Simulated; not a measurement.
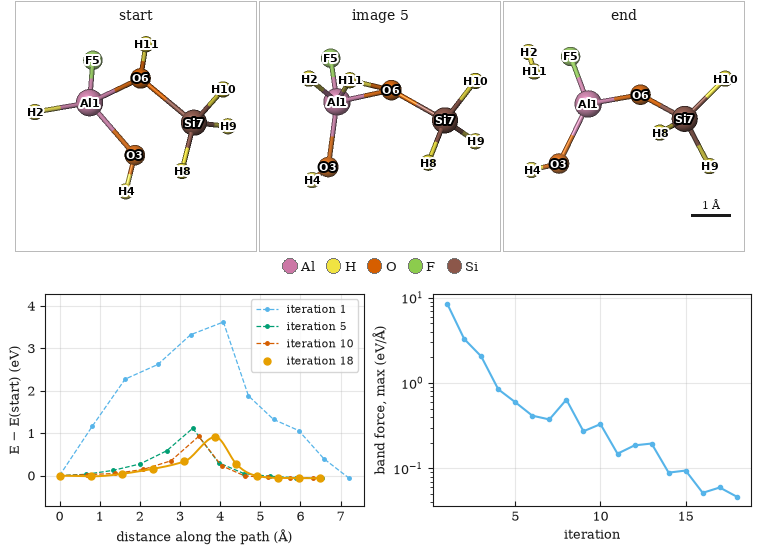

NEB run on AlSiH$_{6}$O$_{2}$F. Images are numbered from 0 (start) to 10 (end). The plot follows the band through its iterations. Style: ball-and-stick. Shown at a tilt.

Computed with RKS B3LYP-D4/cc-pVDZ. Settings: 9 movable images; climbing image; force threshold 0.05 eV/Å; iteration limit 60; starting path through a guess of the saddle point.

**Judge this run.**

The result is final at these settings. The band converged in 18 iterations. The largest component of the band force went from 8.5 to 0.047 eV/Å. The climbing image converged on the top of the path. Its vibrational analysis gives one imaginary mode (1227i cm⁻¹), as a transition state must have. The first iteration put the highest image at 3.62 eV. Forward barrier 0.91 eV, backward barrier 0.97 eV, with image 5 at the top; the reaction energy is −0.06 eV.

Cost: 4.9 min on 2 threads of Intel(R) Xeon(R) 6975P-C (Granite Rapids) (shared host), peak memory 0.28 GiB.
